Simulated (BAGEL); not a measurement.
**[HS2O3]− (SMILES O=S(=O)(O)[S-]): HF/6-31G(d) (density fitting with qzvpp-jkfit, spherical functions)**

What is the vertical singlet–triplet gap of [HS2O3]− at HF/6-31G* (density fitting with qzvpp-jkfit, spherical functions)? 

The results are computed with BAGEL 1.2.2.

## 1. The molecule

[HS2O3]− has 6 atoms, charge -1, and is taken as a singlet. As SMILES, `O=S(=O)(O)[S-]`. The coordinates come from a GFN2-xTB relaxation. This is one conformer, not always the lowest.

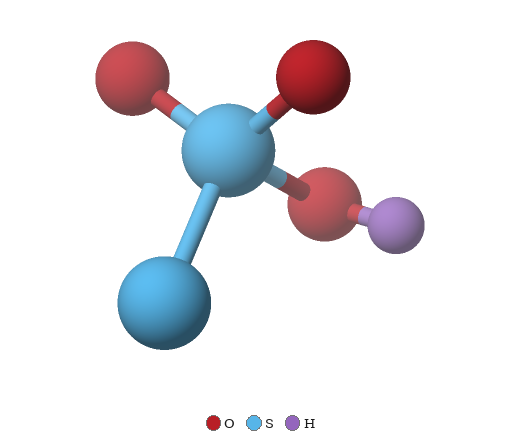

Viewed from a chosen angle; oxygen red, sulfur blue, hydrogen purple.

## 2. The energy at HF/6-31G(d) (density fitting with qzvpp-jkfit, spherical functions)

Contents of input.json:

```json
{ "bagel" : [

{
  "title" : "molecule",
  "basis" : "6-31gs.json",
  "df_basis" : "qzvpp-jkfit",
  "angstrom" : "true",
  "geometry" : [
    { "atom" : "O", "xyz" : [    1.140570,   -0.381530,    0.929200 ] },
    { "atom" : "S", "xyz" : [    0.153530,   -0.376080,   -0.141010 ] },
    { "atom" : "O", "xyz" : [   -0.473600,   -1.645330,   -0.425890 ] },
    { "atom" : "O", "xyz" : [   -1.064050,    0.572270,    0.476920 ] },
    { "atom" : "S", "xyz" : [    0.772570,    0.583310,   -1.725560 ] },
    { "atom" : "H", "xyz" : [   -0.529020,    1.247360,    0.886340 ] }
  ]
},
{ "title" : "hf", "charge" : -1 },
{ "title" : "print", "file" : "orbitals.molden", "orbitals" : "true" }

]}
```

The basis set 6-31G* is read from a file made from the Basis Set Exchange's data (not shown).

Launch:

```bash
$ BAGEL_NUM_THREADS=1 BAGEL input.json > input.out
```

The log of the run:

```text
* using 1 threads per process

  ===============================================================
  ===============================================================

  *** Geometry ***

  { "atom" : "O", "xyz" : [      2.155365,     -0.720987,      1.755934 ] },
  { "atom" : "S", "xyz" : [      0.290130,     -0.710688,     -0.266470 ] },
  { "atom" : "O", "xyz" : [     -0.894974,     -3.109223,     -0.804815 ] },
  { "atom" : "O", "xyz" : [     -2.010763,      1.081434,      0.901248 ] },
  { "atom" : "S", "xyz" : [      1.459946,      1.102296,     -3.260836 ] },
  { "atom" : "H", "xyz" : [     -0.999703,      2.357169,      1.674940 ] },

  Number of auxiliary basis functions:      505

  Since a DF basis is specified, we compute 2- and 3-index integrals:
    o Being stored without compression. Storage requirement is 0.026 GB

  Number of basis functions:       80
  Number of electrons      :       57

    * METHOD: MOLECULE                             0.26

  *** RHF ***

  === Nuclear Repulsion ===
   330.5128596067

      * DIIS with orbital gradients will be used.

  === RHF iteration (6-31gs.json) ===
      0      -1019.76520608          0.02765359           0.10
      1      -1019.97506599          0.02007635           0.10
      2      -1020.15957609          0.00161069           0.09
      3      -1020.16137443          0.00065915           0.09
      4      -1020.16169144          0.00016008           0.09
      5      -1020.16171656          0.00005217           0.10
      6      -1020.16172122          0.00001940           0.09
      7      -1020.16172192          0.00000499           0.09
      8      -1020.16172195          0.00000255           0.09
      9      -1020.16172196          0.00000096           0.10
     10      -1020.16172196          0.00000041           0.09
     11      -1020.16172196          0.00000017           0.09
     12      -1020.16172196          0.00000008           0.10
     13      -1020.16172196          0.00000003           0.09
     14      -1020.16172196          0.00000001           0.09
     15      -1020.16172196          0.00000001           0.10
    * SCF iteration converged.

    * Permanent dipole moment:
           (    0.327750,    -0.827072,    -0.664124) a.u.

    * METHOD: HF                                   1.66

    * METHOD: PRINT                                0.01

  ===============================================================
```

Run time: 2.1 s. Hardware: 1 thread of Arm Neoverse V2, shared host; peak memory 0.12 GiB.

## 3. The triplet at the same level

Contents of calc.json:

```json
{ "bagel" : [

{
  "title" : "molecule",
  "basis" : "6-31gs.json",
  "df_basis" : "qzvpp-jkfit",
  "angstrom" : true,
  "geometry" : [
    { "atom" : "O", "xyz" : [    1.140570,   -0.381530,    0.929200 ] },
    { "atom" : "S", "xyz" : [    0.153530,   -0.376080,   -0.141010 ] },
    { "atom" : "O", "xyz" : [   -0.473600,   -1.645330,   -0.425890 ] },
    { "atom" : "O", "xyz" : [   -1.064050,    0.572270,    0.476920 ] },
    { "atom" : "S", "xyz" : [    0.772570,    0.583310,   -1.725560 ] },
    { "atom" : "H", "xyz" : [   -0.529020,    1.247360,    0.886340 ] }
  ]
},
{
  "title" : "uhf",
  "charge" : -1,
  "nopen" : 2
},
{
  "title" : "print",
  "file" : "orbitals.molden",
  "orbitals" : true
}

]}
```

The basis set 6-31G* is read from a file made from the Basis Set Exchange's data (not shown).

Launch:

```bash
$ BAGEL_NUM_THREADS=1 BAGEL calc.json > calc.out
```

The log of the run:

```text
* using 1 threads per process

  ===============================================================
  ===============================================================

  *** Geometry ***

  { "atom" : "O", "xyz" : [      2.155365,     -0.720987,      1.755934 ] },
  { "atom" : "S", "xyz" : [      0.290130,     -0.710688,     -0.266470 ] },
  { "atom" : "O", "xyz" : [     -0.894974,     -3.109223,     -0.804815 ] },
  { "atom" : "O", "xyz" : [     -2.010763,      1.081434,      0.901248 ] },
  { "atom" : "S", "xyz" : [      1.459946,      1.102296,     -3.260836 ] },
  { "atom" : "H", "xyz" : [     -0.999703,      2.357169,      1.674940 ] },

  Number of auxiliary basis functions:      505

  Since a DF basis is specified, we compute 2- and 3-index integrals:
    o Being stored without compression. Storage requirement is 0.026 GB

  Number of basis functions:       80
  Number of electrons      :       57

    * METHOD: MOLECULE                             0.26

  *** Open-shell HF ***

  === Nuclear Repulsion ===
   330.5128596067

      * DIIS with orbital gradients will be used.

  === UHF iteration (6-31gs.json) ===
      0      -1019.49644684          0.05457045           0.21
      1      -1019.72199082          0.04373882           0.20
      2      -1019.85238868          0.03120914           0.18
      3      -1019.98080263          0.00153747           0.19
      4      -1019.98404621          0.00108082           0.19
      5      -1019.98497729          0.00045415           0.18
      6      -1019.98555207          0.00025781           0.19
      7      -1019.98571476          0.00015852           0.18
      8      -1019.98582170          0.00009863           0.19
      9      -1019.98587436          0.00006000           0.18
     10      -1019.98589680          0.00003396           0.19
     11      -1019.98590080          0.00002656           0.18
     12      -1019.98590299          0.00002450           0.19
     13      -1019.98590481          0.00002348           0.19
     14      -1019.98590759          0.00002242           0.20
     15      -1019.98591246          0.00002066           0.18
     16      -1019.98592075          0.00001762           0.19
     17      -1019.98592927          0.00001344           0.19
     18      -1019.98593477          0.00000935           0.18
     19      -1019.98593596          0.00000649           0.19
     20      -1019.98593663          0.00000478           0.18
     21      -1019.98593680          0.00000275           0.19
     22      -1019.98593687          0.00000184           0.19
     23      -1019.98593688          0.00000131           0.18
     24      -1019.98593690          0.00000104           0.19
     25      -1019.98593690          0.00000094           0.19
     26      -1019.98593690          0.00000086           0.18
     27      -1019.98593691          0.00000081           0.19
     28      -1019.98593692          0.00000072           0.19
     29      -1019.98593693          0.00000059           0.18
     30      -1019.98593694          0.00000046           0.19
     31      -1019.98593694          0.00000029           0.20
     32      -1019.98593694          0.00000020           0.19
     33      -1019.98593694          0.00000012           0.19
     34      -1019.98593694          0.00000009           0.19
     35      -1019.98593694          0.00000007           0.19
     36      -1019.98593694          0.00000006           0.19
     37      -1019.98593694          0.00000005           0.19
     38      -1019.98593694          0.00000005           0.19
     39      -1019.98593694          0.00000004           0.19
     40      -1019.98593694          0.00000004           0.19
     41      -1019.98593694          0.00000003           0.20
     42      -1019.98593694          0.00000003           0.19
     43      -1019.98593694          0.00000002           0.20
     44      -1019.98593694          0.00000001           0.19
     45      -1019.98593694          0.00000001           0.19
    * SCF iteration converged.

    * S^2 (UHF) is 2.0119

    * Permanent dipole moment:
           (    0.213997,    -0.808012,    -0.519060) a.u.

    * METHOD: UHF                                  8.90

    * METHOD: PRINT                                0.01

  ===============================================================
```

Wall time 9.6 s (1 thread of Arm Neoverse V2, shared host); peak memory 0.12 GiB.

## 4. Results

Level: HF/6-31G* (density fitting with qzvpp-jkfit, spherical functions).

| quantity | value |
| --- | --- |
| singlet: total energy | -1020.16172 Eh |
| singlet: HOMO energy | -4.58 eV |
| singlet: LUMO energy | 9.65 eV |
| singlet: HOMO–LUMO gap (to an unbound level, set by the basis) | 14.23 eV |
| triplet: total energy | -1019.98594 Eh |
| triplet: ⟨S²⟩ | 2.012 |
| vertical energy of the triplet above the singlet | 4.783 eV |

What this shows: At this shape the triplet lies 4.78 eV (110 kcal/mol) above the singlet. For an anion a state so high probably lies above electron detachment.
